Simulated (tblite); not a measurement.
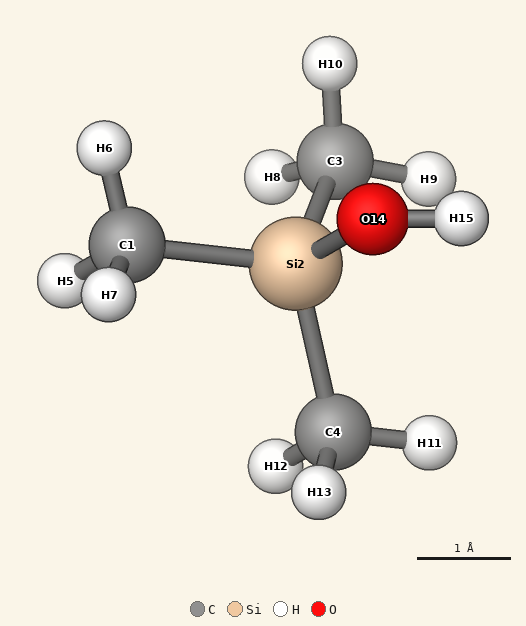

*The input geometry (ball-and-stick view, seen at an oblique angle; atoms are numbered from 1 in the order of the input).*

Bond lengths as drawn: C–H 1.08 to 1.09 Å, C–Si 1.90 to 1.91 Å, H–O 0.95 Å and O–Si 1.64 Å.

**C₃H₁₀OSi: frequency calculation**

The run: frequency calculation of C₃H₁₀OSi, SMILES C[Si](C)(C)O. Method and program: GFN2-xTB harmonic vibrations, gas phase (tblite 0.8.0).

**Input file**
```
{"job": {"kind": "ir", "xc": "GFN2-xTB", "basis": "xTB"}, "charge": 0, "multiplicity": 1}
C     -1.501026     1.050306     0.140904
Si    -0.049023    -0.042030     0.688581
C      1.628753     0.767422     0.277338
C     -0.122421    -1.763056    -0.130434
H     -1.548842     1.130564    -0.940247
H     -1.410499     2.053440     0.544829
H     -2.444947     0.641993     0.486706
H      1.695664     1.039225    -0.770745
H      2.459990     0.101188     0.491842
H      1.778123     1.672819     0.858339
H      0.715316    -2.386534     0.170471
H     -0.099729    -1.693049    -1.212536
H     -1.033055    -2.287173     0.143748
O     -0.254557    -0.162118     2.310893
H      0.350218    -0.660283     2.853838
```

The first line tells a small driver script what to run in tblite; the rest is the geometry in Å.

Launched with:
```bash
OMP_NUM_THREADS=1 python <driver script> task.json out
```

**What the program printed**
```
mode    cm-1     km/mol
  1      81.9      0.34
  2      95.8      0.76
  3     103.7      0.01
  4     158.1      5.50
  5     168.1      0.65
  6     205.6      3.75
  7     218.7     43.89
  8     241.2     15.25
  9     252.5     92.08
 10     628.0      0.67
 11     732.2     18.34
 12     741.1     32.65
 13     768.5    107.41
 14     780.9      0.23
 15     794.1      4.92
 16     804.9     12.92
 17     811.7      4.84
 18     860.5    245.52
 19     877.1    341.81
 20     912.5    332.76
 21    1376.4     16.28
 22    1381.2     18.17
 23    1383.8     10.18
 24    1485.0      0.01
 25    1487.7      0.24
 26    1491.7      0.19
 27    1494.9      0.03
 28    1497.3      0.77
 29    1498.1      0.23
 30    3029.8      4.25
 31    3033.6     71.98
 32    3040.9     20.37
 33    3043.6     14.98
 34    3049.6     29.81
 35    3050.8     44.57
 36    3053.3     19.01
 37    3057.6     13.22
 38    3060.8     65.39
 39    3670.1      8.27
ZPE 325.524  H(298)-E 352.565  G(298)-E 239.205 kJ/mol  S 380.21 J/(mol K)
```

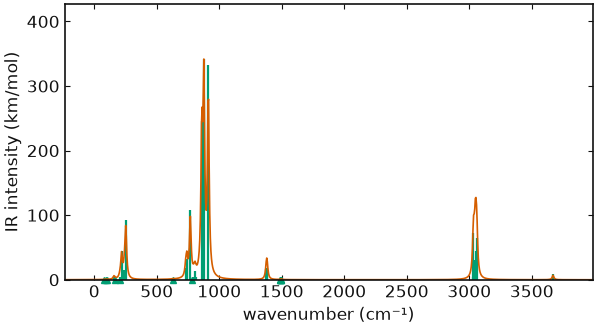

*Harmonic infrared spectrum, unscaled: sticks (degenerate modes added up, dark ones marked on the axis) with a Lorentzian envelope of 16 cm⁻¹ full width, scaled to the tallest stick.*

39 modes from 82 to 3670 cm⁻¹, none imaginary. The strongest line is at 877 cm⁻¹ (342 km/mol).

**Summary**

```tsv
quantity	value
outcome	converged
total energy	−471.9753 eV
zero-point energy	77.8020 kcal/mol
hardware	1 CPU thread, shared host
peak memory	0.45 GiB
```

Timing: the GFN2-xTB harmonic vibrations run behind this (15 atoms in its input) took 0.34 s of wall time on one thread of Arm Neoverse V2. The machine was shared, so the time is rough.
